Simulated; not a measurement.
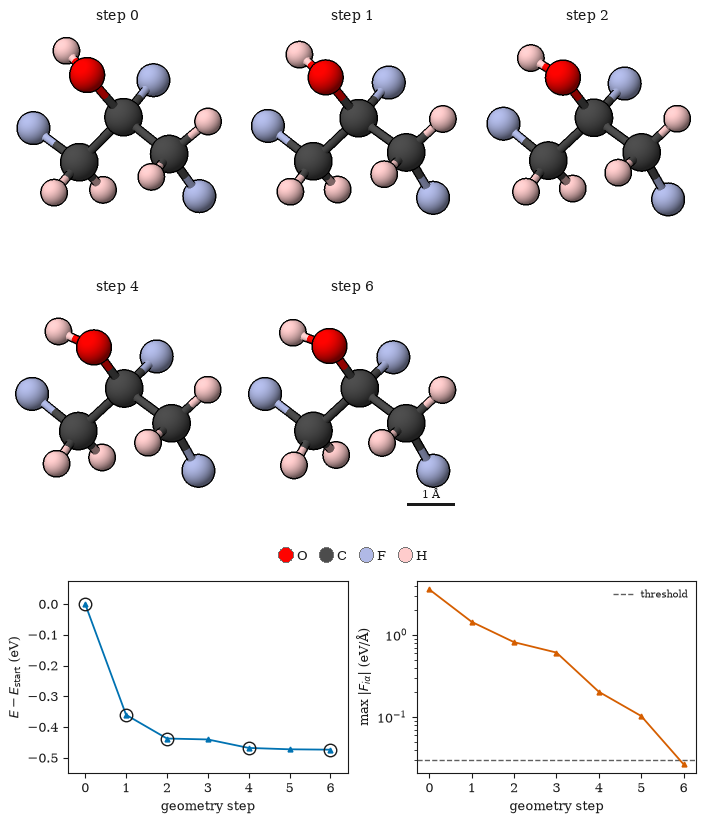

Frames of a relaxation of C$_{3}$H$_{5}$F$_{3}$O (coarse preliminary run), marked on the history of the run. The picture is a ball-and-stick view, seen at a tilt.

The start comes from a force field.

All numbers below come from an electronic-structure code, RKS PBE-D4/def2-SVP.

The input:
```yaml
crystal:
  periodic: [false, false, false]
  atoms:
    - {symbol: O, position_ang: [-0.045000, -1.674600, 0.389000]}
    - {symbol: C, position_ang: [-0.212600, -0.332400, -0.190300]}
    - {symbol: F, position_ang: [-0.785800, -0.515500, -1.433700]}
    - {symbol: C, position_ang: [-1.063900, 0.541800, 0.650000]}
    - {symbol: F, position_ang: [-1.138200, 1.805500, 0.177200]}
    - {symbol: C, position_ang: [1.164800, 0.327500, -0.340000]}
    - {symbol: F, position_ang: [2.002300, -0.534700, -1.036600]}
    - {symbol: H, position_ang: [0.377800, -2.129300, -0.334800]}
    - {symbol: H, position_ang: [-0.825300, 0.562700, 1.745800]}
    - {symbol: H, position_ang: [-2.162400, 0.156700, 0.630400]}
    - {symbol: H, position_ang: [1.105700, 1.252900, -0.872300]}
    - {symbol: H, position_ang: [1.659600, 0.484300, 0.649400]}
basis:
  gaussian: {orbitals: def2-SVP}
hamiltonian: {xc: pbe, dispersion: d4}
relax: {f_tol: 0.03, max_steps: 200}
```

Run as
```bash
dft run in.yaml --threads 2 --pin off --events-out ev --progress --plain --max-ram 32768MiB --backend cpu
```

### What happens along the run?

Over 6 geometry steps the energy falls by 0.474 eV. The largest force component goes from 3.6 to 0.027 eV/Å. The largest move after the best rigid fit is that of H8, 0.31 Å. Largest moves by element: H 0.31 Å, F 0.20 Å, O 0.18 Å, C 0.09 Å. Among the contacts that change: O1–C2 1.471 → 1.377 Å, C4–H10 1.164 → 1.111 Å, C2–C4 1.482 → 1.525 Å, C6–H11 1.069 → 1.108 Å. Bond angles that change, for instance: C2–C4–H9 116.3° → 109.5°, H9–C4–H10 102.9° → 109.4°, F5–C4–H10 104.6° → 110.0°. Among other motions, groups turn about O1–C2 by about 30°. From step 0 to 1: H8 moves most (0.11 Å), energy −0.360 eV. From step 1 to 2: H8 moves most (0.11 Å), energy −0.077 eV. From step 2 to 4: H8 moves most (0.08 Å), energy −0.031 eV. From step 4 to 6: F7 moves most (0.09 Å), energy −0.006 eV.
